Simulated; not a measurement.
# A ladder of methods for AlCl2 (SMILES [Cl][Al][Cl])

AlCl2: 3 atoms, total charge 0, spin state doublet. SMILES: `[Cl][Al][Cl]`. The coordinates come from a PBE0-D4/def2-TZVP relaxation.

```tsv
atom	x (Å)	y (Å)	z (Å)
Cl	1.3748	0.8683	0.8387
Al	-0.4321	0.5207	-0.1772
Cl	-0.9536	-1.4538	-0.6747
```

Each level gives the energy change with the Cl1–Al2 bond stretched from 2.102 to 4.204 Å (eV). The values are calculated.

| level | kind | program | value (eV) | less FCI/STO-3G | CPU time (all runs) |
| --- | --- | --- | --- | --- | --- |
| U-r2SCAN/STO-3G | meta-GGA | unnamed code | 3.45 | +0.65 | 37 s |
| UBHLYP/STO-3G | global hybrid | unnamed code | 3.37 | +0.57 | 6.5 s |
| UPBE0/STO-3G | global hybrid | unnamed code | 3.44 | +0.64 | 6.4 s |
| U-wB97X/STO-3G | range-separated hybrid | unnamed code | 3.48 | +0.68 | 66 s |
| UCCSD(T)/STO-3G | coupled cluster or CI | unnamed code | 2.80 | 0.00 | 2.1 s |
| UCCSDT/STO-3G | coupled cluster or CI | unnamed code | 2.81 | +0.01 | 2.6 s |
| UCCSDTQ/STO-3G | coupled cluster or CI | unnamed code | 2.80 | 0.00 | 1.8 min |
| FCI/STO-3G | exact in the basis | unnamed code | 2.80 | 0.00 | 2.2 s |

FCI/STO-3G is exact within its basis and frozen core, so for wave-function methods in that basis the difference is their error; functionals converge differently with the basis, so for them it is only a difference. The first shape isn't each level's own minimum. The values span 2.80 to 3.48 eV. All rows use very small basis sets, so even the best lies far from the true value. Times are those of the runs behind each value, whatever else they computed, on shared processors: orders of magnitude only.

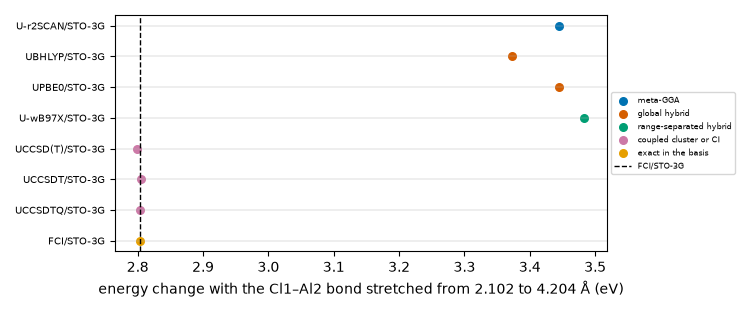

The values of the table, level by level.
